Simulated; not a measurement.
# Moving the knobs of a GW run on BC3 (honeycomb, ordered)

A base run on BC3 (honeycomb, ordered), then changed inputs.

Method: G0W0 on PBE, plane waves, PAW; PAW set soft_1.

In doubt: GW ran without a cut-off Coulomb interaction for the vacuum (step 5), so the values of those runs are not to be relied on.

**1. The structure**

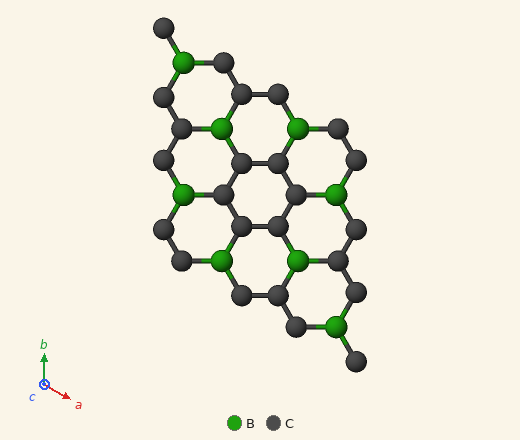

The starting structure, seen from above (boron green, carbon dark grey). 2×2×1 cells are drawn.

The cell holds 8 atoms: 2 B and 6 C. Cell: a = 5.171 Å, b = 5.171 Å, c = 23.200 Å, α = 90.0°, β = 90.0°, γ = 120.0°. Vacuum lies along c.

The structure was relaxed with PBE. The runs that relaxed it are not among those shown. The Coulomb interaction is cut off across the vacuum.

**2. The base run: 3×3×1 mesh, 171 empty bands, screening to 27 eV, PAW set soft_1 files**

G0W0 replaces the xc potential by the self-energy, built once from these orbitals. Only a window of levels is corrected, while the sums run over the empty bands that the input names. This step takes PAW set soft_1 files.

input.yaml

```yaml
crystal:
  lattice:
    - [5.1713065328, 0.0, 0.0]
    - [-2.5856532664, 4.4784828281, 0.0]
    - [0.0, 0.0, 23.2]
  atoms:
    - { symbol: B, position: [0.3333333333, 0.6666666667, 0.5] }
    - { symbol: B, position: [0.6666666667, 0.3333333333, 0.5] }
    - { symbol: C, position: [0.1586495647, 0.3172991293, 0.5] }
    - { symbol: C, position: [0.3172991293, 0.1586495647, 0.5] }
    - { symbol: C, position: [0.1586495647, 0.8413504353, 0.5] }
    - { symbol: C, position: [0.8413504353, 0.1586495647, 0.5] }
    - { symbol: C, position: [0.6827008707, 0.8413504353, 0.5] }
    - { symbol: C, position: [0.8413504353, 0.6827008707, 0.5] }
  periodic: [true, true, false]
kpoints:
  mp_grid: { grid: [3, 3, 1] }
hamiltonian:
  xc: pbe
  pseudopotentials: { kind: paw, paw: { folder: soft_1 } }
scf:
  occupations: { method: fixed }
gw:
  n_empty_bands: 171
  ecut_chi: 27.0
  qp_bands: [v2, c2]
  qp_kpoints: band_edges
  screening: { model: contour_deformation }
```

Command:

```
> dft run input.yaml --threads 4 --pin off --max-ram 17510MiB --backend cpu --events-out ev --progress --plain --runs-dir out
```

Numbers of over 12 decimals in the logs are rounded to 6 here.

The program printed:

```text
Engine: dft, aarch64-unknown-linux-gnu
Pseudopotentials: kind: paw
Pseudopotential: B, paw, valence charge 3, recommended cutoff 420 eV (normal), soft_1/B.paw
Pseudopotential: C, paw, valence charge 4, recommended cutoff 420 eV (normal), soft_1/C.paw
Functional definition: PBE
  parameter kappa = 0.804
  parameter beta = 0.066725
  exchange = pbe_x(kappa = kappa, mu = beta*pi^2/3)
  correlation = pbe_c(beta = beta)
Crystal: 8 atoms, lattice volume = 537.303 Å³
Basis set: ecut = 420 eV, 10475 PW (Γ)
Bands: 23, of which v1, the nominal top of the filled ones, is band 15 counted from 1 (14 counted from 0)
Symmetry: 24 space group operations
Space group: P6/mmm (ITA 191), of the structure as read, at distance tolerance 8.1e-5 Å
k-points: 3 of 9
Non-local potential: B, projectors of the file, l = 0: 2, l = 1: 2, l = 2: 1
Non-local potential: C, projectors of the file, l = 0: 2, l = 1: 2, l = 2: 1
PAW form: soft (Blöchl's): semilocal exchange-correlation on the pseudo side does not see the compensation charge
PAW one-centre angular grid: B, 110 points (default); XC on 64 Gauss nodes
PAW one-centre angular grid: C, 110 points (default); XC on 64 Gauss nodes
Initial density: superposition of atomic densities (neutral atoms: chi_scale 0, normalization atom)
Initial wavefunctions: pseudopotential atomic-orbital guess
Functional: x = pbe(κ = 0.804, μ = 0.219515), c = pbe(β = 0.066725)
SCF iter   1: F=—  HF=-1821.792577 eV  |F-HF|=—  |Δ(HF+E_count)|=         —  Δρ=5.04e-2  dr2=1.39e1  ethr=3.10e-3  ⟨swp⟩=5.3  Hψ=391  notcnv=0  defer=17
preconditioner: auto → Resta (q_TF=auto, 1.687 Å⁻¹)  ε∞=1.4  [insulator: Δε(μ)=1.974 eV  Ē_g=14.257 eV  n_scr=54 (ndim 8)  ℏωp=8.8 eV  f_vac=0.786  ε∞_Penn≈1.4  vacuum switching on, ρ_ref=1.5e-2 e/Å³]
SCF iter   2: F=—  HF=-1816.522803 eV  |F-HF|=—  |Δ(HF+E_count)|=    5.27e0  Δρ=2.00e-2  dr2=1.78e0  ethr=3.10e-3  ⟨swp⟩=4.0  Hψ=201  notcnv=0  defer=17
SCF iter   3: F=—  HF=-1815.913874 eV  |F-HF|=—  |Δ(HF+E_count)|=   6.09e-1  Δρ=4.91e-3  dr2=1.77e-1  ethr=3.10e-3  ⟨swp⟩=3.7  Hψ=180  notcnv=0  defer=17
SCF iter   4: F=—  HF=-1815.870171 eV  |F-HF|=—  |Δ(HF+E_count)|=   4.37e-2  Δρ=1.76e-3  dr2=6.16e-3  ethr=5.89e-4  ⟨swp⟩=2.7  Hψ=118  notcnv=0  defer=18
SCF iter   5: F=—  HF=-1815.872048 eV  |F-HF|=—  |Δ(HF+E_count)|=   1.88e-3  Δρ=1.81e-4  dr2=1.15e-4  ethr=2.05e-5  ⟨swp⟩=3.3  Hψ=152  notcnv=0  defer=17
SCF iter   6: F=—  HF=-1815.872097 eV  |F-HF|=—  |Δ(HF+E_count)|=   4.83e-5  Δρ=2.76e-5  dr2=2.57e-6  ethr=3.83e-7  ⟨swp⟩=3.0  Hψ=118  notcnv=0  defer=17
SCF iter   7: F=—  HF=-1815.872097 eV  |F-HF|=—  |Δ(HF+E_count)|=   4.19e-7  Δρ=5.38e-6  dr2=2.04e-7  ethr=8.58e-9  ⟨swp⟩=3.3  Hψ=146  notcnv=0  defer=17
SCF iter   8: F=-1815.872097 eV  HF=-1815.872097 eV  |F-HF|=9.62e-9  |Δ(HF+E_count)|=   3.72e-8  Δρ=1.48e-6  dr2=1.53e-8  ethr=3.33e-10  ⟨swp⟩=21.7  Hψ=604  notcnv=0
SCF 1 converged in 8 iterations: F = -1815.872097 eV  dr2 = 1.53e-8
[...]
NSCF: frozen V_eff on 3 k-points
G₀W₀ screening: q 1/3
[... further progress lines ...]
NSCF: frozen V_eff on 1 k-points
SCF converged after 8 iterations
Free energy (F): -1815.872097 eV
Harris-Foulkes:  -1815.872097 eV  (|F-HF|=9.62e-9)
Internal energy: -1815.872097 eV  (E = F + TS)
E sigma→0 (E₀):  -1815.872097 eV
Fermi energy:    -5.539928 eV
--- Per-component energies (eV) ---
  E_band       = -357.142254
  E_kinetic    = 621.087109
  E_local      = -19129.017961  (includes V_loc(G=0)·N_el)
  E_nonlocal   = 159.794406
  E_hartree    = 9231.420137
  E_xc         = -344.591313
  E_vxc        = -420.095321  (∫ρ·V_xc dr)
  E_paw        = -756.513230  (= ΣΔE_a)
  E_vpaw       = -51.742107  (= ΣTr[D̂ρ^β])
  E_aug_tail   = 0.000114  (compensation charges beyond the density's cutoff)
  E_ewald      = 8401.948641
  E_smearing   = -0.000000  (= −TS)
  E_closure    = -0.000000  (closes the sum)
  Σ components = -1815.872097   (vs F -1815.872097, Δ=0.00e0)
--- Band table (eV) ---
  k-point 0: bands = [... 11 lower, -6.1899, -6.1899, -5.5399, -5.5399, -3.7186, -1.9405 (-1.9405°), -1.9405 (-1.9405°), -1.3210 (-1.3210°), ... 4 higher]
  k-point 1: bands = [... 11 lower, -7.6655, -7.4725, -6.4028, -6.3864, -4.7425, -1.2473, -0.5208 (-0.5208°), -0.0706 (-0.0711°), ... 4 higher]
  k-point 2: bands = [... 11 lower, -7.9790, -7.9790, -7.8772, -7.8772, -3.0986, -3.0986, 1.5414 (1.5410°), 1.5634 (1.5630°), ... 4 higher]
  ° read free of the cell's end (the report's vacuum.weakly_bound_levels)
--- G₀W₀: contour deformation, 6 samples at zero and on the imaginary axis and 1 off it, 9 q-points, 171 empty bands' worth ---
  eigenvalues of the whole cell's RPA ε∞ on this k-mesh (on a slab, of 1 + 4πα/V) = 1.0865, 4.4917, 4.4917; static W/v taken at q = 0 is 0.478534
  gw.qp_kpoints: band_edges: 3 of 3 stored k-points solved, in 1 pass; an edge of the gap read off the rows below is read off those points alone
  `?` marks the rows in doubt; gw_qp.tsv's column doubts and the gw_qp event give each row's grounds
    ik  band        ε_KS         Σx   Σc(E_QP)       V_xc       Z   E_QP_lin       E_QP  E_QP is
     0    14     -5.5399   -20.8036     3.7047   -17.1613  0.6742    -5.4778    -5.4775  root
     0    15     -5.5399   -20.8036     3.7047   -17.1613  0.6742    -5.4778    -5.4775  root
     0    16     -3.7186    -6.2721    -4.3928   -11.5940  0.6385    -2.7013    -2.7894  root
     0    17     -1.9405    -8.1371    -3.8089   -13.1338  0.6556    -0.6741    -0.7526  root
     1    14     -6.4028   -15.4776     1.9708   -13.7049  0.6669    -6.2070    -6.2046  root
     1    15     -6.3864   -20.7135     3.9220   -16.7978  0.6621    -6.3801    -6.3801  root
     1    16     -4.7425    -7.6745    -3.2730   -11.8910  0.6744    -3.7200    -3.7989  root
     1    17     -1.2473    -8.4053    -4.3177   -14.0140  0.6588     0.2183     0.0438  root ?
     2    14     -7.8772   -14.6947     2.2521   -12.4530  0.6437    -7.8668    -7.8668  root
     2    15     -7.8772   -14.6947     2.2521   -12.4530  0.6437    -7.8668    -7.8668  root
     2    16     -3.0986    -8.3905    -3.6624   -13.1319  0.6524    -1.9037    -2.0197  root ?
     2    17     -3.0986    -8.3905    -3.6624   -13.1319  0.6524    -1.9037    -2.0197  root ?
```

Run time: 7.8 s. Hardware: 4 threads of Arm Neoverse V2, shared host; peak memory 1 GiB.

Numbers from this step:

```
bands summed                                 : 186
plane waves in the screening matrix          : 175
q-points in the mesh                         : 9
G0W0 gap on the mesh                         : 1.679 eV
k of the valence top                         : 0, 0, 0
k of the conduction bottom                   : 0, 0.3333, 0
starting gap on the mesh                     : 0.7974 eV
Z at the valence top                         : 0.6742
Z at the conduction bottom                   : 0.6744
least direct G0W0 gap on the computed points : 2.406 eV
```

The gap on the mesh goes from 0.80 eV to 1.68 eV, a correction of +0.88 eV. Between the two edge states, bare exchange in place of the xc potential would open the gap by 7.86 eV, and correlation takes back 6.98 eV.

**3. Variant: frequency model**

Edit input.yaml of step 2 so:

```diff
@@ -27,2 +27,2 @@
   qp_kpoints: band_edges
-  screening: { model: contour_deformation }
+  screening: { model: godby_needs }
```

The program printed:

```text
[...]
Crystal: 8 atoms, lattice volume = 537.303 Å³
Basis set: ecut = 420 eV, 10475 PW (Γ)
Bands: 23, of which v1, the nominal top of the filled ones, is band 15 counted from 1 (14 counted from 0)
[... 1 set-up line as in the run before ...]
[...]
k-points: 3 of 9
[...]
SCF iter   1: F=—  HF=-1821.792577 eV  |F-HF|=—  |Δ(HF+E_count)|=         —  Δρ=5.04e-2  dr2=1.39e1  ethr=3.10e-3  ⟨swp⟩=5.3  Hψ=391  notcnv=0  defer=17
[...]
SCF iter   8: F=-1815.872097 eV  HF=-1815.872097 eV  |F-HF|=9.62e-9  |Δ(HF+E_count)|=   3.72e-8  Δρ=1.48e-6  dr2=1.53e-8  ethr=3.33e-10  ⟨swp⟩=21.7  Hψ=604  notcnv=0
SCF 1 converged in 8 iterations: F = -1815.872097 eV  dr2 = 1.53e-8
[...]
NSCF: frozen V_eff on 3 k-points
G₀W₀ screening: q 1/3
[... further progress lines ...]
[...]
SCF converged after 8 iterations
Free energy (F): -1815.872097 eV
[...]
GN-PPA: 89478/268729 pairs with Re ω̃² < 0 across q-mesh
[...]
0    14     -5.5399   -20.8036     3.7790   -17.1613  0.7734    -5.4034    -5.4031  root
     0    15     -5.5399   -20.8036     3.7790   -17.1613  0.7734    -5.4034    -5.4031  root
     0    16     -3.7186    -6.2721    -4.1072   -11.5940  0.7669    -2.4855    -2.5038  root
     0    17     -1.9405    -8.1371    -3.4893   -13.1338  0.7780    -0.4029    -0.4331  root
     1    14     -6.4028   -15.4776     1.9735   -13.7049  0.7702    -6.2024    -6.2019  root
     1    15     -6.3864   -20.7135     3.9693   -16.7978  0.7676    -6.3328    -6.3328  root
     1    16     -4.7425    -7.6745    -3.0804   -11.8910  0.7777    -3.5908    -3.6064  root
     1    17     -1.2473    -8.4053    -3.8825   -14.0140  0.7683     0.5137     0.4789  root
     2    14     -7.8772   -14.6947     2.1688   -12.4530  0.7615    -7.9503    -7.9502  root
     2    15     -7.8772   -14.6947     2.1688   -12.4530  0.7615    -7.9503    -7.9502  root
     2    16     -3.0986    -8.3905    -3.3250   -13.1319  0.7730    -1.6574    -1.6823  root
     2    17     -3.0986    -8.3905    -3.3250   -13.1319  0.7730    -1.6574    -1.6823  root
[key lines of the parts left out:]
Fermi energy:    -5.539928 eV
```

Wall time 7.7 s (4 threads); peak memory 1 GiB; 29 s of CPU time.

The G0W0 gap on the mesh is 1.797 eV.

Against the base:

| setting | base | variant |
| --- | --- | --- |
| frequency model | contour deformation | plasmon pole |

| quantity | variant | base |
| --- | --- | --- |
| starting gap on the mesh | 0.797 | 0.797 |
| G0W0 gap on the mesh | 1.797 | 1.679 |
| least direct G0W0 gap on the computed points | 2.596 | 2.406 |
| Z at the valence top | 0.773 | 0.674 |
| Z at the conduction bottom | 0.778 | 0.674 |

**4. Variant: taller cell**

The cell differs from the one that the last finished run ended in (c 23.200 → 35.200 Å).

Edit input.yaml of step 3 so:

```diff
@@ -4,3 +4,3 @@
     - [-2.5856532664, 4.4784828281, 0.0]
-    - [0.0, 0.0, 23.2]
+    - [0.0, 0.0, 35.2]
   atoms:
@@ -23,3 +23,3 @@
 gw:
-  n_empty_bands: 171
+  n_empty_bands: 259
   ecut_chi: 27.0
@@ -27,2 +27,2 @@
   qp_kpoints: band_edges
-  screening: { model: godby_needs }
+  screening: { model: contour_deformation }
```

The program printed:

```text
[...]
Crystal: 8 atoms, lattice volume = 815.218 Å³
Basis set: ecut = 420 eV, 15951 PW (Γ)
Bands: 23, of which v1, the nominal top of the filled ones, is band 15 counted from 1 (14 counted from 0)
[... 1 set-up line as in the run before ...]
[...]
k-points: 3 of 9
[...]
SCF iter   1: F=—  HF=-1821.797263 eV  |F-HF|=—  |Δ(HF+E_count)|=         —  Δρ=4.10e-2  dr2=1.40e1  ethr=3.10e-3  ⟨swp⟩=6.7  Hψ=408  notcnv=0  defer=17
[...]
SCF iter   7: F=-1815.872016 eV  HF=-1815.872016 eV  |F-HF|=1.32e-9  |Δ(HF+E_count)|=   6.11e-7  Δρ=3.35e-6  dr2=8.92e-8  ethr=3.33e-10  ⟨swp⟩=26.3  Hψ=767  notcnv=0
SCF 1 converged in 7 iterations: F = -1815.872016 eV  dr2 = 8.92e-8
[...]
G₀W₀ screening: q 1/3
[... further progress lines ...]
[...]
SCF converged after 7 iterations
Free energy (F): -1815.872016 eV
[...]
Internal energy: -1815.872016 eV  (E = F + TS)
[...]
0    14     -5.5402   -20.8036     3.7029   -17.1612  0.6741    -5.4799    -5.4796  root
     0    15     -5.5402   -20.8036     3.7029   -17.1612  0.6741    -5.4799    -5.4796  root
     0    16     -3.7190    -6.2721    -4.3989   -11.5942  0.6391    -2.7072    -2.7957  root
     0    17     -1.9408    -8.1372    -3.8216   -13.1340  0.6569    -0.6768    -0.7656  root
     1    14     -6.4030   -15.4776     1.9660   -13.7049  0.6669    -6.2120    -6.2097  root
     1    15     -6.3867   -20.7135     3.9204   -16.7978  0.6621    -6.3821    -6.3820  root
     1    16     -4.7428    -7.6745    -3.2781   -11.8911  0.6743    -3.7264    -3.8043  root
     1    17     -1.2476    -8.4053    -4.3138   -14.0140  0.6630     0.2234     0.0474  root ?
     2    14     -7.8775   -14.6947     2.2476   -12.4530  0.6429    -7.8716    -7.8716  root
     2    15     -7.8775   -14.6947     2.2476   -12.4530  0.6429    -7.8716    -7.8716  root
     2    16     -3.0989    -8.3905    -3.6690   -13.1318  0.6525    -1.9092    -2.0266  root ?
     2    17     -3.0989    -8.3905    -3.6690   -13.1318  0.6525    -1.9092    -2.0266  root ?
[key lines of the parts left out:]
Fermi energy:    -5.540181 eV
```

Wall time 20 s (4 threads); peak memory 2.1 GiB.

The G0W0 gap on the mesh is 1.675 eV.

Against the base:

| setting | base | variant |
| --- | --- | --- |
| empty bands | 171 | 259 |
| cell height (Å) | 23.2 | 35.2 |

| quantity | variant | base |
| --- | --- | --- |
| starting gap on the mesh | 0.797 | 0.797 |
| G0W0 gap on the mesh | 1.675 | 1.679 |
| least direct G0W0 gap on the computed points | 2.405 | 2.406 |
| Z at the valence top | 0.674 | 0.674 |
| Z at the conduction bottom | 0.674 | 0.674 |

**5. Variant: repeated sheets, Coulomb interaction not cut**

The cell differs from the one that the last finished run ended in (c 35.200 → 16.000 Å).

Edit input.yaml of step 4 so:

```diff
@@ -4,3 +4,3 @@
     - [-2.5856532664, 4.4784828281, 0.0]
-    - [0.0, 0.0, 35.2]
+    - [0.0, 0.0, 16.0]
   atoms:
@@ -14,3 +14,3 @@
     - { symbol: C, position: [0.8413504353, 0.6827008707, 0.5] }
-  periodic: [true, true, false]
+  periodic: [true, true, true]
 kpoints:
@@ -23,3 +23,3 @@
 gw:
-  n_empty_bands: 259
+  n_empty_bands: 118
   ecut_chi: 27.0
```

The program printed:

```text
[...]
Crystal: 8 atoms, lattice volume = 370.554 Å³
Basis set: ecut = 420 eV, 7235 PW (Γ)
Bands: 23, of which v1, the nominal top of the filled ones, is band 15 counted from 1 (14 counted from 0)
[... 1 set-up line as in the run before ...]
[...]
k-points: 3 of 9
[...]
SCF iter   1: F=—  HF=-1821.794279 eV  |F-HF|=—  |Δ(HF+E_count)|=         —  Δρ=6.07e-2  dr2=1.40e1  ethr=3.10e-3  ⟨swp⟩=5.3  Hψ=338  notcnv=0  defer=16
[...]
SCF iter   7: F=-1815.872047 eV  HF=-1815.872047 eV  |F-HF|=1.14e-8  |Δ(HF+E_count)|=   2.56e-7  Δρ=3.87e-6  dr2=7.62e-8  ethr=3.33e-10  ⟨swp⟩=16.3  Hψ=526  notcnv=0
SCF 1 converged in 7 iterations: F = -1815.872047 eV  dr2 = 7.62e-8
[...]
G₀W₀ screening: q 1/3
[... further progress lines ...]
[...]
SCF converged after 7 iterations
Free energy (F): -1815.872047 eV
[...]
Internal energy: -1815.872047 eV  (E = F + TS)
[...]
0    14     -3.4429   -20.8098     3.7755   -17.1612  0.6760    -3.3170    -3.3160  root
     0    15     -3.4429   -20.8098     3.7755   -17.1612  0.6760    -3.3170    -3.3160  root
     0    16     -1.6218    -6.2594    -4.4188   -11.5941  0.6399    -0.6270    -0.7058  root
     0    17      0.1564    -8.1288    -3.8190   -13.1341  0.6579     1.4080     1.3427  root
     1    14     -4.3057   -15.4983     2.0517   -13.7048  0.6687    -4.0512    -4.0474  root
     1    15     -4.2894   -20.7203     3.9915   -16.7978  0.6635    -4.2209    -4.2204  root
     1    16     -2.6456    -7.6634    -3.2974   -11.8910  0.6763    -1.6450    -1.7154  root
     1    17      0.8497    -8.3969    -4.3260   -14.0139  0.6612     2.2993     2.1408  root ?
     2    14     -5.7803   -14.7206     2.3330   -12.4530  0.6456    -5.7151    -5.7149  root
     2    15     -5.7803   -14.7206     2.3330   -12.4530  0.6456    -5.7151    -5.7149  root
     2    16     -1.0017    -8.3811    -3.6791   -13.1320  0.6542     0.1729     0.0700  root ?
     2    17     -1.0017    -8.3811    -3.6791   -13.1320  0.6542     0.1729     0.0700  root ?
[key lines of the parts left out:]
Fermi energy:    -3.442898 eV
```

Elapsed: 3.8 s, on 4 threads; peak memory 0.66 GiB.

Against the base:

| setting | base | variant |
| --- | --- | --- |
| empty bands | 171 | 118 |
| cell height (Å) | 23.2 | 16.0 |
| Coulomb cut-off | across the vacuum | none |

| quantity | variant | base |
| --- | --- | --- |
| starting gap on the mesh | 0.797 | 0.797 |
| G0W0 gap on the mesh | 1.601 | 1.679 |
| least direct G0W0 gap on the computed points | 2.332 | 2.406 |
| Z at the valence top | 0.676 | 0.674 |
| Z at the conduction bottom | 0.676 | 0.674 |

**6. Results**

- base: 1.68 eV, 7.8 s
- frequency model: 1.80 eV, 7.7 s
- taller cell: 1.68 eV, 20 s
- repeated sheets, Coulomb interaction not cut: 1.60 eV, 3.8 s

**Reading.** Frequency model: the gap moves by +0.12 eV. Taller cell: the gap moves by −0.003 eV and the time by a factor of 2.6. The variant differs from the base in empty bands and cell height together, so the change can't be laid to one of them. Repeated sheets, Coulomb interaction not cut: the gap moves by −0.08 eV and the time by a factor of 0.48; such settings are too crude to quote. The variant differs from the base in empty bands, cell height and Coulomb cut-off together, so the change can't be laid to one of them. All runs here use a coarse mesh and modest cutoffs; they test settings and are not final values. Mesh or cutoff lie under what a gap needs, so these runs test behaviour and cost; their gaps are not to be quoted. The mesh in the plane is coarse for a sheet; gap and any exciton binding can still move on denser ones.

[Paths, hosts, dates, memory and timing lines, banners, echoed tables and standing remarks are left out of the program output.]

[Logs are printed without paths, hosts, clocks, repeated set-up lines and the standing remarks that a program may print on its own settings, such as how far it seeks lower states.]

[Runs of the session that timed out or met a known fault of the program may be left out.]

[Cells called generated may have been cut or substituted from an entry of the Crystallography Open Database or the Materials Project.]

[Hosts, paths, dates, database ids (printed as entryN), source tags and the programs' standing remarks are cut or masked in the printed files.]
